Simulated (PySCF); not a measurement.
## CH₆GeS: a changed input and its effect

System: CH₆GeS, SMILES [CH3][GeH2][SH].
Method of run A: GIAO PBE0/pcSseg-2 NMR shielding, non-relativistic, gas phase (PySCF 2.14.0).

The geometry comes from this level: PBE0-D3(BJ)/def2-SVP. Text and figures count atoms from 1; the logs count them from 0 in places.

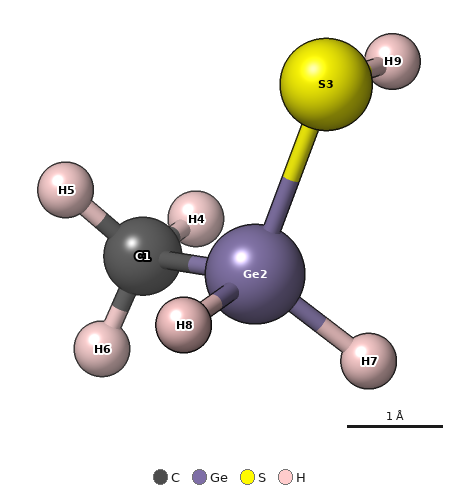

Figure 1. The input geometry (ball-and-stick view, seen at a tilt; atoms are numbered from 1 in the order of the input). Sticks mark near contacts. Bond lengths as drawn: C–Ge 1.95 Å, C–H 1.10 Å, Ge–H 1.54 Å, Ge–S 2.23 Å and H–S 1.35 Å.

### Input, run A
```
{"job": {"kind": "nmr", "xc": "PBE0", "basis": "pcSseg-2", "pop": false}, "charge": 0, "multiplicity": 1}
C     -1.116699     0.099733    -0.043644
Ge     0.702506    -0.591495     0.050777
S      1.991942     0.748029     1.290349
H     -1.129487     1.065454    -0.568897
H     -1.509857     0.244947     0.972194
H     -1.766047    -0.604827    -0.584536
H      1.311868    -0.736374    -1.358534
H      0.760162    -1.937228     0.793916
H      1.905579     1.798299     0.444747
```

The first line tells a small driver script what to run in PySCF; the rest is the geometry in Å.

Hardware: 1 CPU thread, shared host.

### Output (run A)
```
coarse grid: 33744 points
cycle   1  E = -2516.4849799848  dE = -7.154e-01  |g| = 1.065e+00  |ddm| = 2.001e+00
cycle   2  E = -2516.4376693118  dE =  4.731e-02  |g| = 1.239e+00  |ddm| = 7.706e-01
cycle   3  E = -2516.5588708490  dE = -1.212e-01  |g| = 9.998e-02  |ddm| = 4.666e-01
cycle   4  E = -2516.5596414647  dE = -7.706e-04  |g| = 2.394e-02  |ddm| = 5.574e-02
cycle   5  E = -2516.5597866917  dE = -1.452e-04  |g| = 3.653e-03  |ddm| = 2.151e-02
cycle   6  E = -2516.5597892840  dE = -2.592e-06  |g| = 1.475e-03  |ddm| = 3.300e-03
final grid: 68224 points
cycle   7  E = -2516.5597647888  dE =  1.970e-07  |g| = 1.760e-03  |ddm| = 2.869e-03
cycle   8  E = -2516.5597643114  dE =  4.774e-07  |g| = 2.226e-03  |ddm| = 2.902e-03
cycle   9  E = -2516.5597656097  dE = -1.298e-06  |g| = 1.386e-04  |ddm| = 1.556e-03
cycle  10  E = -2516.5597656135  dE = -3.809e-09  |g| = 7.606e-06  |ddm| = 1.116e-04
cycle  11  E = -2516.5597656135  dE = -2.456e-11  |g| = 2.282e-06  |ddm| = 9.209e-06
converged SCF energy = -2516.5597656135

GIAO shielding tensors (ppm)
atom      isotropic    diamagn.    paramagn.     s11        s22        s33       span
  0 C      181.682     242.430     -60.748    170.109    180.880    194.058     23.949
  1 Ge    1416.136    2756.771   -1340.635   1263.548   1459.566   1525.294    261.746
  2 S      732.268    1056.164    -323.896    643.032    687.389    866.383    223.351
  3 H       30.762      30.004       0.758     26.111     28.612     37.562     11.451
  4 H       30.658      29.306       1.351     25.960     28.353     37.661     11.701
  5 H       30.774      29.166       1.607     25.500     27.262     39.559     14.060
  6 H       26.249      29.103      -2.854     19.334     21.884     37.529     18.195
  7 H       26.587      28.802      -2.215     20.144     21.951     37.668     17.524
  8 H       31.290      30.526       0.764     23.056     28.315     42.500     19.443
```

For run B the input was changed thus:
```diff
-"basis": "pcSseg-2"
-"pop": false
+"basis": "pcSseg-1"
```

How does run B compare with run A?

The total energy of run B is 201.5 kcal/mol higher, which measures the change of settings and not a stability. The LUMO goes from 0.16 to 0.46 eV. The dipole moment goes from 1.98 to 2.09 D. Of all shieldings, the largest change is that of S3, by +11.6 ppm. The SCF takes 10 iterations against 11. The basis functions go from 226 to 112.

### Output (run B)
```
coarse grid: 33744 points
cycle   1  E = -2516.1680947114  dE = -6.885e-01  |g| = 9.031e-01  |ddm| = 2.662e+00
cycle   2  E = -2516.1377482440  dE =  3.035e-02  |g| = 9.469e-01  |ddm| = 1.033e+00
cycle   3  E = -2516.2375852365  dE = -9.984e-02  |g| = 7.854e-02  |ddm| = 6.503e-01
cycle   4  E = -2516.2385642067  dE = -9.790e-04  |g| = 1.523e-02  |ddm| = 8.481e-02
cycle   5  E = -2516.2386438279  dE = -7.962e-05  |g| = 2.286e-03  |ddm| = 2.294e-02
cycle   6  E = -2516.2386452029  dE = -1.375e-06  |g| = 6.276e-04  |ddm| = 2.847e-03
final grid: 68224 points
cycle   7  E = -2516.2385900297  dE =  3.448e-09  |g| = 6.732e-04  |ddm| = 1.477e-03
cycle   8  E = -2516.2385899825  dE =  4.722e-08  |g| = 7.944e-04  |ddm| = 1.313e-03
cycle   9  E = -2516.2385901519  dE = -1.694e-07  |g| = 6.549e-05  |ddm| = 6.952e-04
cycle  10  E = -2516.2385901527  dE = -7.844e-10  |g| = 6.093e-06  |ddm| = 5.682e-05
converged SCF energy = -2516.2385901527

GIAO shielding tensors (ppm)
atom      isotropic    diamagn.    paramagn.     s11        s22        s33       span
  0 C      181.970     252.478     -70.508    170.667    181.364    193.880     23.214
  1 Ge    1405.749    2756.599   -1350.850   1244.512   1451.692   1521.042    276.530
  2 S      743.838    1056.552    -312.714    654.067    700.218    877.229    223.162
  3 H       30.783      30.673       0.109     26.127     28.484     37.736     11.609
  4 H       30.645      29.985       0.660     25.897     28.191     37.846     11.949
  5 H       30.827      29.796       1.031     25.604     27.211     39.666     14.063
  6 H       26.321      28.569      -2.248     19.394     21.888     37.680     18.286
  7 H       26.681      28.331      -1.650     20.183     21.986     37.873     17.690
  8 H       31.334      29.463       1.872     22.996     28.065     42.941     19.945
```

### The two runs side by side

| quantity | run A | run B |
| --- | --- | --- |
| outcome | converged | converged |
| total energy (hartree) | −2516.559766 | −2516.238590 |
| HOMO (eV) | −7.18 | −7.17 |
| LUMO (eV) | 0.16 | 0.46 |
| dipole moment (D) | 1.98 | 2.09 |
| shielding of C1 (ppm) | 181.7 | 182.0 |
| shielding of Ge2 (ppm) | 1416.1 | 1405.7 |
| shielding of S3 (ppm) | 732.3 | 743.8 |
| shielding of H6 (ppm) | 30.8 | 30.8 |
| shielding of H7 (ppm) | 26.2 | 26.3 |
| shielding of H8 (ppm) | 26.6 | 26.7 |
| shielding of H9 (ppm) | 31.3 | 31.3 |
| SCF iterations | 11 | 10 |
| basis functions | 226 | 112 |
| wall time (shared host) | 23 s | 9.5 s |

For both runs: Spin–orbit coupling is left out, which matters for the heavy atoms.
